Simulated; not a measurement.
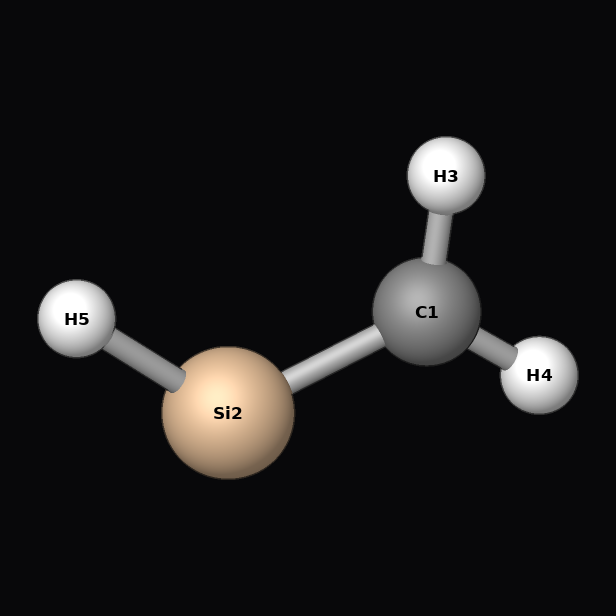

The questions are on Mulliken charges. The species is neutral and a spin doublet. The geometry was computed by an optimisation with PBE0-D4/def2-TZVP. No frequency run is at hand to confirm it as a minimum. Method: UKS PBE0-D4/def2-TZVP.

**Which atom carries the highest charge (most positive or least negative)?**

H3, H4 (0.15 e).

**And the lowest?**

C1 (−0.45 e).

Give the Mulliken charges atom by atom.

```csv
atom,value (e)
C1,−0.45
Si2,0.12
H3,0.15
H4,0.15
H5,0.02
```

Mulliken values depend strongly on the basis set and can even reverse the polarity of a bond.

Time and hardware: the PBE0-D4/def2-TZVP relaxation behind this (5 atoms in its input) took 13 s of wall time on 2 threads of Arm Neoverse V2. The host was shared, and the program was a development build.
